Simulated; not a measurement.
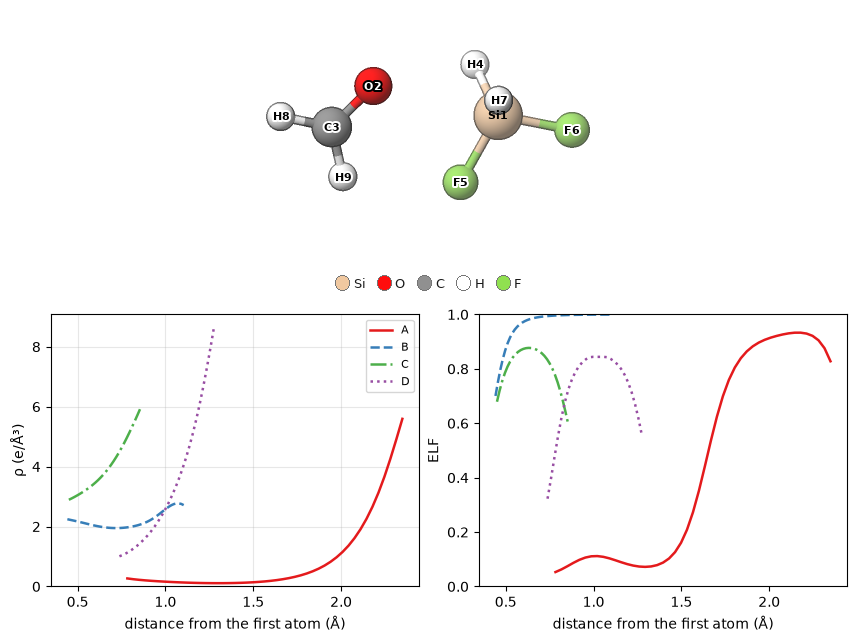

Figure. F2H2Si···CH2O. Electron density and electron localisation function along straight lines between neighbouring atoms. The curves leave out the atomic cores. The structure is drawn too.

The product side of a reaction path; geometry: PBE0-D4/def2-TZVP.

The calculation used an electronic-structure code, RKS PBE0-D4/def2-TZVPP.

The calculation's input:

```
crystal:
  periodic: [false, false, false]
  atoms:
    - {symbol: Si, position_ang: [-1.168063, 0.044367, 0.957277]}
    - {symbol: O, position_ang: [1.206352, 0.629392, -0.241481]}
    - {symbol: C, position_ang: [1.553275, 0.002762, -1.204473]}
    - {symbol: H, position_ang: [-0.104128, -0.243928, 1.931184]}
    - {symbol: F, position_ang: [-1.115541, -1.001365, -0.247428]}
    - {symbol: F, position_ang: [-2.548672, -0.256904, 1.698059]}
    - {symbol: H, position_ang: [-1.267341, 1.417248, 0.438734]}
    - {symbol: H, position_ang: [2.511851, 0.217712, -1.711171]}
    - {symbol: H, position_ang: [0.932168, -0.809284, -1.620702]}
basis:
  gaussian: {orbitals: def2-TZVPP}
hamiltonian: {xc: pbe0, dispersion: d4}
output: {orbitals: {seedname: orbitals}}
```

Command:

```sh
dft run in.yaml --threads 4 --pin off --events-out ev --progress --plain --max-ram 9574MiB
```

### Which curve belongs to which contact (C–H, C–O, Si–F and Si–O)? The first atom named is at distance zero.

Curve A: Si1···O2 (2.72 Å): the density falls to about 0.11 e/Å³ on the way; the ELF is about 0.10 at the midpoint. Curve B: C–H (1.10 Å): ρ is about 2.1 e/Å³ halfway; the ELF climbs to about 1 towards the hydrogen, as it does in any bond to H; a covalent bond by its length. Curve C: C–O (1.20 Å): the density is about 3.5 e/Å³ at the midpoint; the ELF peaks at about 0.90 between the atoms: a short, multiple covalent bond. Curve D: Si–F (1.60 Å): the density is about 1.2 e/Å³ at the midpoint; the ELF peaks at about 0.85 in the valence shell of F, 0.6 Å from its nucleus, and is about 0.55 at the midpoint.

Run time: the PBE0-D4/def2-TZVPP run behind this (9 atoms in its input) took 2.2 s (wall time) on 4 threads of Arm Neoverse V1. The host was shared, and the program was a development build.
